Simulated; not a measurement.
# Dielectric response of CaS (001) films, part 3 of 4

Aim: the electronic and static ε of rocksalt CaS (001) from films of several thicknesses in a field.

Plane-wave DFT, PBEsol, built-in PAW.

So far. Step 8 (Relaxing in the field, 6 atoms, field -0.05 V/Å): The dipole is -0.0383 e·Å, and the gap on the mesh 2.399 eV. Step 9 (Response with the atoms relaxed, 6 atoms, units 3): The induced dipole is that of a conductor 8.57 Å thick.

## Step 10: Relaxation, 10 atoms, units 5

This step: plane-wave DFT, PBEsol, built-in PAW.

System of this step: CaS (001), 5 units. The cell holds 10 atoms: 5 Ca and 5 S. Cell: a = 4.023 Å, b = 4.023 Å, c = 29.380 Å, α = 90.0°, β = 90.0°, γ = 90.0°. It derives from CaS (rocksalt CaS). Vacuum lies along c.

The next thickness, treated alike, so that differences show the interior and the faces cancel.

Input file input.yaml:

```yaml
crystal:
  lattice:
    - [4.02343758, 0.0, 0.0]
    - [0.0, 4.02343758, 0.0]
    - [0.0, 0.0, 29.38]
  atoms:
    - { symbol: Ca, position: [0.5, 0.5, 0.3063308373] }
    - { symbol: S, position: [0.0, 0.0, 0.3063308373] }
    - { symbol: Ca, position: [0.0, 0.0, 0.4031654187] }
    - { symbol: S, position: [0.5, 0.5, 0.4031654187] }
    - { symbol: Ca, position: [0.5, 0.5, 0.5] }
    - { symbol: S, position: [0.0, 0.0, 0.5] }
    - { symbol: Ca, position: [0.0, 0.0, 0.5968345813] }
    - { symbol: S, position: [0.5, 0.5, 0.5968345813] }
    - { symbol: Ca, position: [0.5, 0.5, 0.6936691627] }
    - { symbol: S, position: [0.0, 0.0, 0.6936691627] }
kpoints:
  mp_grid: { grid: [8, 8, 1] }
hamiltonian:
  xc: pbesol
scf:
  occupations: { method: fixed }
  convergence: { dr2_threshold: 1.0e-09 }
efield:
  axis: 3
  dipole_correction: true
  ramp_position: 0.97
  ramp_width: 0.06
relax:
  f_tol: 0.003
  max_steps: 100
output:
  write_potential: true
  write_density: true
  volumetric_format: npy
```

On the command line:

```bash
> dft run input.yaml --threads 4 --pin off --max-ram 12288MiB --backend cpu --events-out ev --progress --plain --runs-dir out
```

Numbers of over 12 decimals in the logs are rounded to 6 here.

The log of the run:

```text
[...]
Crystal: 10 atoms, lattice volume = 475.605 Å³
Basis set: ecut = 420 eV, 9291 PW (Γ), exchange–correlation on 54×54×400 points (8 copies of the dense FFT grid, shifted against one another)
Bands: 50, of which v1, the nominal top of the filled ones, is band 40 counted from 1 (39 counted from 0)
Symmetry: 8 space group operations
k-points: 15 of 64
[...]
- { symbol: S, position: [0, 0.0, 0.308071] }
    - { symbol: Ca, position: [0, 0.0, 0.403953] }
    - { symbol: S, position: [0.5, 0.5, 0.404767] }
    - { symbol: Ca, position: [0.5, 0.5, 0.500000] }
    - { symbol: S, position: [0, 0.0, 0.500000] }
    - { symbol: Ca, position: [0, 0.0, 0.596047] }
    - { symbol: S, position: [0.5, 0.5, 0.595233] }
    - { symbol: Ca, position: [0.5, 0.5, 0.688606] }
    - { symbol: S, position: [0, 0.0, 0.691929] }
[key lines of the parts left out:]
SCF converged after 7 iterations
Free energy (F): -13414.227563 eV
Fermi energy:    0.352371 eV
Dipole field:    D = -0.000000 V/Å  (p = -0.000000 e·Å, saw-weighted, corrected)
Work function:   Φ+ = 4.8725 eV   Φ− = 4.8725 eV
```

The job ended after 33 s (4 threads of Arm Neoverse V1, shared host; peak memory 0.9 GiB).

Relaxation path:

```csv
step,energy less that of the first step (eV),largest force component (eV/Å)
1,0.0000,0.4890
2,0.0000,0.4815
3,-0.0607,0.0187
4,-0.0608,0.0030
```

The run keeps the 8 symmetry operations that it works with, so distortions that break them were not tested.

The atoms that moved most (Å):

```csv
atom,dx,dy,dz,length
Ca1,0.000,0.000,0.149,0.149
Ca9,0.000,0.000,-0.149,0.149
S10,0.000,0.000,-0.051,0.051
S2,0.000,0.000,0.051,0.051
S8,0.000,0.000,-0.047,0.047
S4,0.000,0.000,0.047,0.047
Ca3,0.000,0.000,0.023,0.023
Ca7,0.000,0.000,-0.023,0.023
```

The relaxation took 4 steps and lowered the energy by 0.061 eV; the largest force on the free atoms ends at 0.0030 eV/Å.

The gap is 2.30 eV, with the valence edge 4.87 eV and the conduction edge 2.57 eV under the upper vacuum level.

## Step 11: The relaxed film, single point, 10 atoms, units 5

The next thickness, treated alike, so that differences show the interior and the faces cancel.

input.yaml, the sections that differ from step 10:

```yaml
crystal:
  lattice:
    - [4.02343758, 0.0, 0.0]
    - [0.0, 4.02343758, 0.0]
    - [0.0, 0.0, 29.38]
  atoms:
    - { symbol: Ca, position: [0.5, 0.5, 0.31139436] }
    - { symbol: S, position: [0.0, 0.0, 0.3080707952] }
    - { symbol: Ca, position: [0.0, 0.0, 0.4039529629] }
    - { symbol: S, position: [0.5, 0.5, 0.404767117] }
    - { symbol: Ca, position: [0.5, 0.5, 0.5000000025] }
    - { symbol: S, position: [0.0, 0.0, 0.5000000003] }
    - { symbol: Ca, position: [0.0, 0.0, 0.5960470402] }
    - { symbol: S, position: [0.5, 0.5, 0.5952328799] }
    - { symbol: Ca, position: [0.5, 0.5, 0.6886056405] }
    - { symbol: S, position: [0.0, 0.0, 0.6919292015] }
output:
  eigenvalues: true
  write_potential: true
  write_density: true
  volumetric_format: npy
  elf: true
# kpoints, hamiltonian, scf, efield: as in step 10
# relax: removed
```

The log of the run:

```text
[...]
Crystal: 10 atoms, lattice volume = 475.605 Å³
Basis set: ecut = 420 eV, 9291 PW (Γ)
Bands: 50, of which v1, the nominal top of the filled ones, is band 40 counted from 1 (39 counted from 0)
Symmetry: 8 space group operations
k-points: 15 of 64
[...]
k-point 0: bands = [... 36 lower, 0.2467, 0.2467, 0.3523, 0.3523, 2.6501, 2.9165, 3.3901, 3.8854, ... 6 higher]
  k-point 1: bands = [... 36 lower, -0.0982, 0.0758, 0.1087, 0.1890, 3.0655, 3.3064, 3.7296, 4.0776, ... 6 higher]
  k-point 2: bands = [... 36 lower, -0.3470, -0.1838, -0.1588, -0.1477, 3.9630, 4.0794, 4.2701, 4.2891, ... 6 higher]
  k-point 14: bands = [... 36 lower, -0.5758, -0.5758, -0.1998, -0.0640, 2.8675, 2.8675, 3.6960, 3.6960, ... 6 higher]
[key lines of the parts left out:]
SCF converged after 9 iterations
Free energy (F): -13414.227769 eV
Fermi energy:    0.352300 eV
Dipole field:    D = -0.000000 V/Å  (p = -0.000001 e·Å, saw-weighted, corrected)
Work function:   Φ+ = 4.8726 eV   Φ− = 4.8726 eV
```

The job ended after 14 s (4 threads; peak memory 0.98 GiB; 53 s of CPU time).

The gap is 2.30 eV, with the valence edge 4.87 eV and the conduction edge 2.57 eV under the upper vacuum level.

## Step 12: Single point, 10 atoms, units 5, field 0.1 V/Å

Edit input.yaml of step 11 so:

```diff
@@ -22,3 +22,3 @@
   occupations: { method: fixed }
-  convergence: { dr2_threshold: 1.0e-09 }
+  convergence: { dr2_threshold: 1.0e-10 }
 efield:
@@ -28,4 +28,4 @@
   ramp_width: 0.06
+  amplitude: 0.1
 output:
-  eigenvalues: true
   write_potential: true
@@ -33,2 +33 @@
   volumetric_format: npy
-  elf: true
```

The log of the run:

```text
[...]
Crystal: 10 atoms, lattice volume = 475.605 Å³
Basis set: ecut = 420 eV, 9291 PW (Γ)
Bands: 50, of which v1, the nominal top of the filled ones, is band 40 counted from 1 (39 counted from 0)
Symmetry: 8 space group operations
k-points: 15 of 64
[...]
k-point 0: bands = [... 36 lower, 0.2125, 0.2125, 0.3989, 0.3989, 2.6373, 2.9213, 3.3900, 3.7624, ... 6 higher]
  k-point 1: bands = [... 36 lower, -0.0748, 0.0648, 0.0938, 0.2450, 3.0513, 3.3116, 3.7260, 3.9144, ... 6 higher]
  k-point 2: bands = [... 36 lower, -0.3541, -0.2539, -0.1366, -0.0689, 3.9254, 4.0673, 4.2091, 4.3544, ... 6 higher]
  k-point 14: bands = [... 36 lower, -0.5615, -0.5615, -0.2528, -0.0103, 2.8621, 2.8621, 3.6972, 3.6972, ... 6 higher]
[key lines of the parts left out:]
SCF converged after 13 iterations
Free energy (F): -13414.233083 eV
Fermi energy:    0.398889 eV
Dipole field:    D = 0.040437 V/Å  (p = 0.106284 e·Å, saw-weighted, corrected)
```

Elapsed: 15 s, on 4 threads; peak memory 0.96 GiB.

The dipole is 0.106 e·Å, and the gap on the mesh 2.238 eV.

## Step 13: Single point, 10 atoms, units 5, field -0.1 V/Å

Edit input.yaml of step 12 so:

```diff
@@ -28,3 +28,3 @@
   ramp_width: 0.06
-  amplitude: 0.1
+  amplitude: -0.1
 output:
```

The log of the run:

```text
[...]
Crystal: 10 atoms, lattice volume = 475.605 Å³
Basis set: ecut = 420 eV, 9291 PW (Γ)
Bands: 50, of which v1, the nominal top of the filled ones, is band 40 counted from 1 (39 counted from 0)
Symmetry: 8 space group operations
k-points: 15 of 64
[...]
k-point 0: bands = [... 36 lower, 0.2125, 0.2125, 0.3989, 0.3989, 2.6373, 2.9213, 3.3900, 3.7624, ... 6 higher]
  k-point 1: bands = [... 36 lower, -0.0748, 0.0648, 0.0938, 0.2450, 3.0513, 3.3116, 3.7260, 3.9144, ... 6 higher]
  k-point 2: bands = [... 36 lower, -0.3541, -0.2539, -0.1366, -0.0689, 3.9254, 4.0673, 4.2091, 4.3544, ... 6 higher]
  k-point 14: bands = [... 36 lower, -0.5615, -0.5615, -0.2528, -0.0103, 2.8621, 2.8621, 3.6972, 3.6972, ... 6 higher]
[key lines of the parts left out:]
SCF converged after 13 iterations
Free energy (F): -13414.233083 eV
Fermi energy:    0.398890 eV
Dipole field:    D = -0.040437 V/Å  (p = -0.106283 e·Å, saw-weighted, corrected)
```

Run time: 15 s. Hardware: 4 threads; peak memory 0.96 GiB.

The dipole is -0.106 e·Å, and the gap on the mesh 2.238 eV.

## Step 14: Response with the atoms held, 10 atoms, units 5

This step: plane-wave DFT, PBEsol, built-in PAW; response to a field along the normal, atoms held.

Local field over the applied field, running mean. From the potentials at -0.1 and 0.1 V/Å; running mean over 2.845 Å, taken twice. Local field over applied field against z:

```csv
z (Å),local field over applied field
6,0.887
8,0.453
10,0.186
12,0.189
14,0.193
16,0.193
18,0.185
20,0.222
22,0.605
24,0.951
```

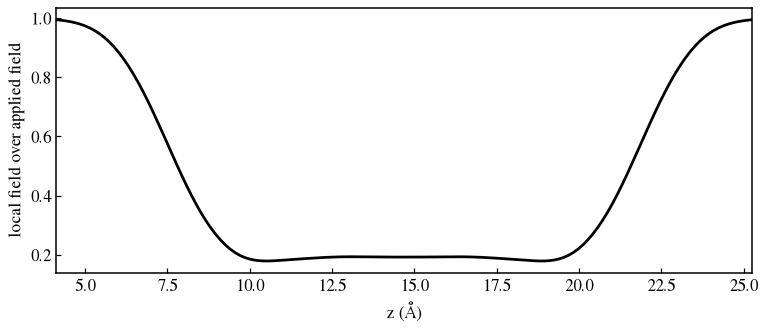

Local field over applied field, plotted against z.

The induced dipole is that of a conductor 11.88 Å thick.

## Step 15: Field on, atoms free, 10 atoms, units 5, field 0.05 V/Å

This step: plane-wave DFT, PBEsol, built-in PAW.

The same pair of relaxations in the field for this thickness.

Edit input.yaml of step 13 so:

```diff
@@ -28,3 +28,6 @@
   ramp_width: 0.06
-  amplitude: -0.1
+  amplitude: 0.05
+relax:
+  f_tol: 0.0006
+  max_steps: 70
 output:
```

The log of the run:

```text
[...]
Crystal: 10 atoms, lattice volume = 475.605 Å³
Basis set: ecut = 420 eV, 9291 PW (Γ), exchange–correlation on 54×54×400 points (8 copies of the dense FFT grid, shifted against one another)
Bands: 50, of which v1, the nominal top of the filled ones, is band 40 counted from 1 (39 counted from 0)
Symmetry: 8 space group operations
k-points: 15 of 64
[...]
- { symbol: Ca, position: [0.5, 0.5, 0.311479] }
    - { symbol: S, position: [0, 0.0, 0.307980] }
    - { symbol: Ca, position: [0, 0.0, 0.403991] }
    - { symbol: S, position: [0.5, 0.5, 0.404735] }
    - { symbol: Ca, position: [0.5, 0.5, 0.500063] }
    - { symbol: S, position: [0, 0.0, 0.499944] }
    - { symbol: Ca, position: [0, 0.0, 0.596086] }
    - { symbol: S, position: [0.5, 0.5, 0.595220] }
    - { symbol: Ca, position: [0.5, 0.5, 0.688676] }
    - { symbol: S, position: [0, 0.0, 0.691825] }
[key lines of the parts left out:]
SCF converged after 5 iterations
Free energy (F): -13414.229089 eV
Fermi energy:    0.354849 eV
Dipole field:    D = 0.023199 V/Å  (p = 0.060976 e·Å, saw-weighted, corrected)
```

Wall time 35 s (4 threads); peak memory 0.88 GiB; 2.3 min of CPU time.

Hardly anything moved in the relaxation; the energy changed by under 0.2 meV an atom.

The relaxation took 4 steps and lowered the energy by 2.0e-4 eV; the largest force on the free atoms ends at 2.3e-4 eV/Å.

The dipole is 0.0610 e·Å, and the gap on the mesh 2.294 eV.

## Step 16: Relaxing in the field, 10 atoms, units 5, field -0.05 V/Å

The opposite sign, again from the field-free geometry; the difference of the two cancels what relaxes without a field.

Edit input.yaml of step 15 so:

```diff
@@ -28,3 +28,3 @@
   ramp_width: 0.06
-  amplitude: 0.05
+  amplitude: -0.05
 relax:
```

The log of the run:

```text
[...]
Crystal: 10 atoms, lattice volume = 475.605 Å³
Basis set: ecut = 420 eV, 9291 PW (Γ), exchange–correlation on 54×54×400 points (8 copies of the dense FFT grid, shifted against one another)
Bands: 50, of which v1, the nominal top of the filled ones, is band 40 counted from 1 (39 counted from 0)
Symmetry: 8 space group operations
k-points: 15 of 64
[...]
- { symbol: Ca, position: [0.5, 0.5, 0.311324] }
    - { symbol: S, position: [0, 0.0, 0.308175] }
    - { symbol: Ca, position: [0, 0.0, 0.403914] }
    - { symbol: S, position: [0.5, 0.5, 0.404780] }
    - { symbol: Ca, position: [0.5, 0.5, 0.499937] }
    - { symbol: S, position: [0, 0.0, 0.500056] }
    - { symbol: Ca, position: [0, 0.0, 0.596009] }
    - { symbol: S, position: [0.5, 0.5, 0.595265] }
    - { symbol: Ca, position: [0.5, 0.5, 0.688521] }
    - { symbol: S, position: [0, 0.0, 0.692020] }
[key lines of the parts left out:]
SCF converged after 5 iterations
Free energy (F): -13414.229089 eV
Fermi energy:    0.354849 eV
Dipole field:    D = -0.023199 V/Å  (p = -0.060976 e·Å, saw-weighted, corrected)
```

Elapsed: 33 s, on 4 threads; peak memory 0.89 GiB; 2.2 min of CPU time.

No atom moved by 0.005 Å in the relaxation.

The relaxation took 4 steps and lowered the energy by 2.0e-4 eV; the largest force on the free atoms ends at 2.3e-4 eV/Å.

The dipole is -0.0610 e·Å, and the gap on the mesh 2.294 eV.

## Step 17: Response with the atoms relaxed, 10 atoms, units 5

This step: plane-wave DFT, PBEsol, built-in PAW; response to a field along the normal, atoms relaxed.

Local field over the applied field, running mean. From the potentials at -0.05 and 0.05 V/Å; running mean over 2.845 Å, taken twice. The local field over applied field by z:

```csv
z (Å),local field over applied field
6,0.864
8,0.350
10,0.0408
12,0.0867
14,0.0876
16,0.0962
18,0.0679
20,0.0845
22,0.534
24,0.943
```

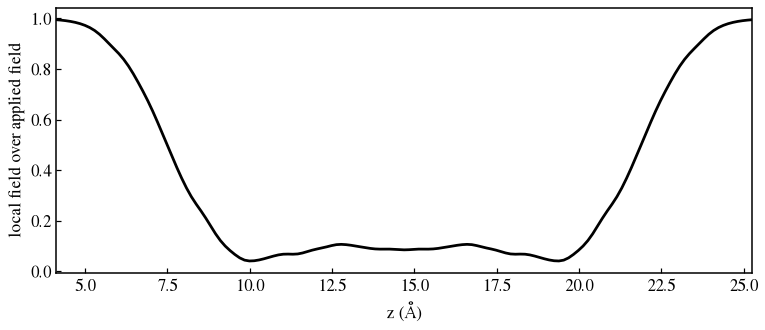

Local field over applied field, plotted against z.

The induced dipole is that of a conductor 13.63 Å thick.

## Step 18: Relaxing the film, 16 atoms, units 8

This step: plane-wave DFT, PBEsol, built-in PAW.

System of this step: CaS (001), 8 units. The cell holds 16 atoms: 8 Ca and 8 S. Its edges and angles: a = 4.023 Å, b = 4.023 Å, c = 37.915 Å, α = 90.0°, β = 90.0°, γ = 90.0°. It derives from CaS (rocksalt CaS). Vacuum lies along c.

The next thickness, treated alike, so that differences show the interior and the faces cancel.

Input file input.yaml:

```yaml
crystal:
  lattice:
    - [4.02343758, 0.0, 0.0]
    - [0.0, 4.02343758, 0.0]
    - [0.0, 0.0, 37.915]
  atoms:
    - { symbol: Ca, position: [0.5, 0.5, 0.2373730713] }
    - { symbol: S, position: [0.0, 0.0, 0.2373730713] }
    - { symbol: Ca, position: [0.0, 0.0, 0.3124093367] }
    - { symbol: S, position: [0.5, 0.5, 0.3124093367] }
    - { symbol: Ca, position: [0.5, 0.5, 0.387445602] }
    - { symbol: S, position: [0.0, 0.0, 0.387445602] }
    - { symbol: Ca, position: [0.0, 0.0, 0.4624818673] }
    - { symbol: S, position: [0.5, 0.5, 0.4624818673] }
    - { symbol: Ca, position: [0.5, 0.5, 0.5375181327] }
    - { symbol: S, position: [0.0, 0.0, 0.5375181327] }
    - { symbol: Ca, position: [0.0, 0.0, 0.612554398] }
    - { symbol: S, position: [0.5, 0.5, 0.612554398] }
    - { symbol: Ca, position: [0.5, 0.5, 0.6875906633] }
    - { symbol: S, position: [0.0, 0.0, 0.6875906633] }
    - { symbol: Ca, position: [0.0, 0.0, 0.7626269287] }
    - { symbol: S, position: [0.5, 0.5, 0.7626269287] }
kpoints:
  mp_grid: { grid: [8, 8, 1] }
hamiltonian:
  xc: pbesol
scf:
  occupations: { method: fixed }
  convergence: { dr2_threshold: 1.0e-09 }
efield:
  axis: 3
  dipole_correction: true
  ramp_position: 0.97
  ramp_width: 0.06
relax:
  f_tol: 0.003
  max_steps: 100
output:
  write_potential: true
  write_density: true
  volumetric_format: npy
```

The log of the run:

```text
[...]
Crystal: 16 atoms, lattice volume = 613.770 Å³
Basis set: ecut = 420 eV, 12023 PW (Γ), exchange–correlation on 54×54×512 points (8 copies of the dense FFT grid, shifted against one another)
Bands: 80, of which v1, the nominal top of the filled ones, is band 64 counted from 1 (63 counted from 0)
Symmetry: 8 space group operations
k-points: 15 of 64
[...]
- { symbol: S, position: [0.5, 0.5, 0.463018] }
    - { symbol: Ca, position: [0.5, 0.5, 0.537063] }
    - { symbol: S, position: [0, 0.0, 0.536982] }
    - { symbol: Ca, position: [0, 0.0, 0.610946] }
    - { symbol: S, position: [0.5, 0.5, 0.611155] }
    - { symbol: Ca, position: [0.5, 0.5, 0.685524] }
    - { symbol: S, position: [0, 0.0, 0.684830] }
    - { symbol: Ca, position: [0, 0.0, 0.757202] }
    - { symbol: S, position: [0.5, 0.5, 0.759798] }
[key lines of the parts left out:]
SCF converged after 8 iterations
Free energy (F): -21463.376878 eV
Fermi energy:    1.601938 eV
Dipole field:    D = -0.000001 V/Å  (p = -0.000002 e·Å, saw-weighted, corrected)
Work function:   Φ+ = 4.8720 eV   Φ− = 4.8720 eV
```

Run time: 83 s. Hardware: 4 threads; peak memory 1.4 GiB; 5.5 min of CPU time.

Step by step:

```csv
step,energy less that of the first step (eV),largest force component (eV/Å)
1,0.0000,0.4889
2,-0.0046,0.4564
3,-0.0710,0.0228
4,-0.0714,0.0026
```

The run keeps the 8 symmetry operations that it works with, so distortions that break them were not tested.

The atoms that moved most (Å):

```csv
atom,dx,dy,dz,length
Ca15,0.000,0.000,-0.206,0.206
Ca1,0.000,0.000,0.206,0.206
S2,0.000,0.000,0.107,0.107
S16,0.000,0.000,-0.107,0.107
S4,0.000,0.000,0.105,0.105
S14,0.000,0.000,-0.105,0.105
Ca13,0.000,0.000,-0.078,0.078
Ca3,0.000,0.000,0.078,0.078
```

Running mean over 2.845 Å of the planar mean; the ramp of the sawtooth is left out. The electron's electrostatic potential energy less the highest filled level by z:

```csv
z (Å),electron's electrostatic potential energy less the highest filled level (eV)
4,4.87
6,4.82
8,-0.331
10,-2.85
12,-2.70
14,-2.74
16,-2.87
18,-2.71
20,-2.70
22,-2.86
24,-2.76
26,-2.71
28,-2.81
30,0.107
32,4.83
34,4.87
```

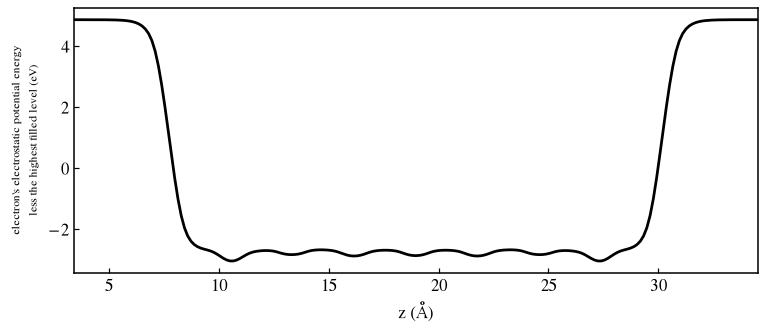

Electron's electrostatic potential energy less the highest filled level against z.

The relaxation took 4 steps and lowered the energy by 0.071 eV; the largest force on the free atoms ends at 0.0026 eV/Å.

The gap is 2.25 eV, with the valence edge 4.87 eV and the conduction edge 2.63 eV under the upper vacuum level.

## Step 19: Comparing the runs

Times are for 4 threads of Arm Neoverse V1, shared host. Results by setting:

```csv
no.,units,gap by band count (eV),"ionisation energy, upper face (eV)","electron affinity, upper face (eV)",time,memory (GiB)
1,3,2.400,4.854,2.454,18 s,0.65
2,5,2.298,4.872,2.575,33 s,0.90
3,8,2.246,4.872,2.626,83 s,1.4
```

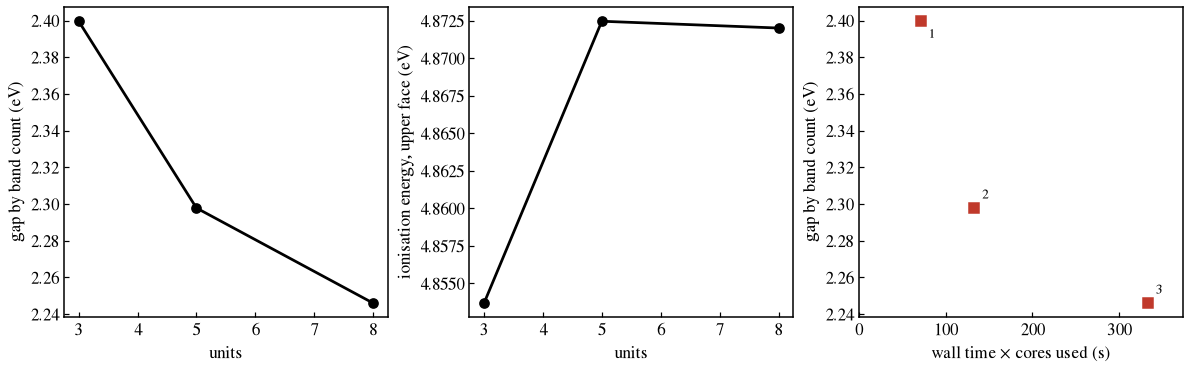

The series as plots; the last panel sets the first result against cost, with the runs numbered as in the table.

The valence density, planar mean (3) oscillates, so the rows of the table below give means over windows of 2 Å about each position, cut where the curve ends. Its maxima inside the range that stand out by 2 % of the span (Å: e/Å³): 9.0: 0.749, 11.8: 0.755, 14.7: 0.749. Its minima: 10.5: 0.0842, 13.2: 0.0842.

The runs together. The valence density, planar mean by z; means over each step:

```csv
z (Å),3 (e/Å³),5 (e/Å³),8 (e/Å³)
4,6.9e-6,6.2e-6,5.3e-6
6,0.00124,0.00115,9.7e-4
8,0.216,0.202,0.182
10,0.309,0.320,0.336
12,0.451,0.451,0.454
14,0.389,0.368,0.353
16,0.116,0.226,0.232
18,5.5e-4,0.412,0.421
20,3.1e-6,0.442,0.433
22,0,0.0471,0.246
```

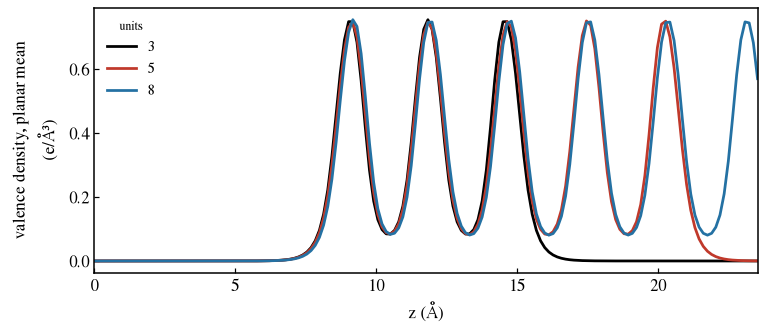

Valence density, planar mean, plotted against z.

(Part 3 of 4 ends here.)

[Logs are printed without paths, hosts, clocks, repeated set-up lines and the standing remarks that a program may print on its own settings, such as how far it seeks lower states.]

[Hosts, paths, dates, database ids (printed as entryN), source tags and the programs' standing remarks are cut or masked in the printed files.]

[Maps of the electrostatic potential energy from the program leave out the sawtooth potential of an applied field or a dipole correction, so their vacuum need not be flat; planar profiles and work functions include it.]
